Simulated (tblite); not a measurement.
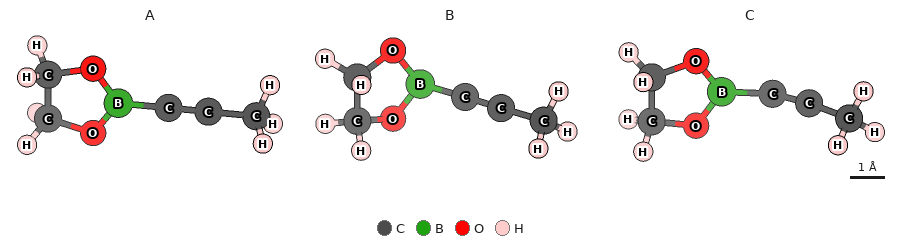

3 geometries from one relaxation of C$_{5}$H$_{7}$BO$_{2}$, in shuffled order. A ball-and-stick model, seen at a tilt.

Level of theory: GFN2-xTB geometry optimisation, gas phase (tblite 0.8.0). 

Order the frames from highest to lowest energy.

Answer. B, C, A. They are steps 0, 27, 57, at +122.2 kJ/mol, +23.4 kJ/mol relative to the last. Over 57 geometry steps the energy falls by 122.2 kJ/mol. The largest moves after the best rigid fit, 1.09 Å, are those of H atoms. Largest moves by element: H 1.09 Å, B 1.07 Å, O 0.90 Å, C 0.61 Å. Near-neighbour distances that change, for instance: B–O 1.466 → 1.370 Å, B–O 1.439 → 1.370 Å, C–H 1.112 → 1.089 Å, C–C 1.221 → 1.205 Å. Among the angles between lasting bonds that change: B–O–C 100.3° → 108.8°, B–O–C 101.2° → 108.8°, C–B–O 117.5° → 123.8°. The run took 0.54 s on 1 thread of Arm Neoverse N1, with other jobs on the host.
